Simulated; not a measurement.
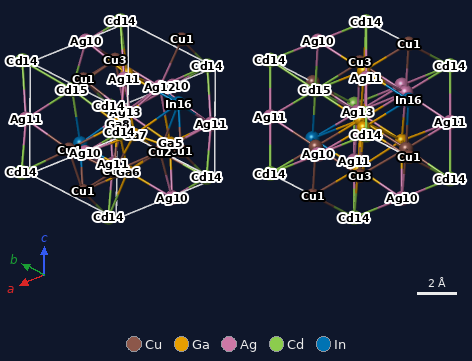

Two geometries of crystalline Cd$_{2}$InGa$_{5}$Cu$_{4}$Ag$_{4}$ (a generated structure, set up in P1) (coarse preliminary run), drawn at one scale. One is the start of a relaxation, the other its converged end. The picture is a ball-and-stick view of the cell of the calculation, seen from a free direction.

All numbers below come from DFT PBE, scalar-relativistic, plane waves, PAW. Set-up: plane-wave cutoff 420 eV; k-point mesh 2 × 2 × 2; occupations gaussian; smearing width 0.1 eV; mesh shifted by (0.5, 0.5, 0.5); no spin polarisation; cell and atoms relaxed; force threshold 0.04 eV/Å; at most 50 steps.

Q: Which of the two is the end point?

A: The left one is the relaxed one. Case: elements placed on the bcc lattice at random. The atom that moves furthest relative to the cell is a Ga atom (0.61 Å along [−1 −1 −1]). By element the largest moves are Ga 0.61 Å, Ag 0.60 Å, Cu 0.58 Å, Cd 0.40 Å, In 0.40 Å. Cell: a 6.598 → 6.574 Å (−0.4 %), b 6.598 → 6.591 Å (−0.1 %), c 6.598 → 6.388 Å (−3.2 %), α 90.0° → 87.6°, β 90.0° → 93.1°, γ 90.0° → 86.4°. Volume −4.1 %. Some distances before and after: Ag–Ga 3.295 → 2.650 Å, Cu–Ga 3.309 → 2.667 Å, Cu–Cu 3.263 → 2.628 Å, Cu–Ga 3.299 → 2.682 Å. New bonds form, among them: Cu–Cu (3.26 → 2.63 Å). The space group stays P1 (No. 1). The energy falls by 86.9 meV per atom in 8 accepted moves (10 points after the start). Largest force component: 0.76 eV/Å at the start, 0.029 eV/Å at the end. The pressure goes from −3.04 to −0.06 GPa. The line search rejected the trial step at point 8 of the run. At 1 point the geometry stayed and the basis and grid were re-selected for the new cell (energy shift of 0.3 meV per atom at most each time).

Limits of the set-up: the k-point mesh is coarse for a cell with partly filled bands.

A run of the PBE cell relaxation behind this (16 atoms in its input) took 1.8 min (wall time) on 4 threads of Arm Neoverse V2, with a peak memory of 1.2 GiB. The command was `dft run input.yaml --threads 4 --pin off --max-ram 9216MiB --backend cpu --events-out ev --progress --plain --runs-dir out`. The host was shared, and the program was a development build.
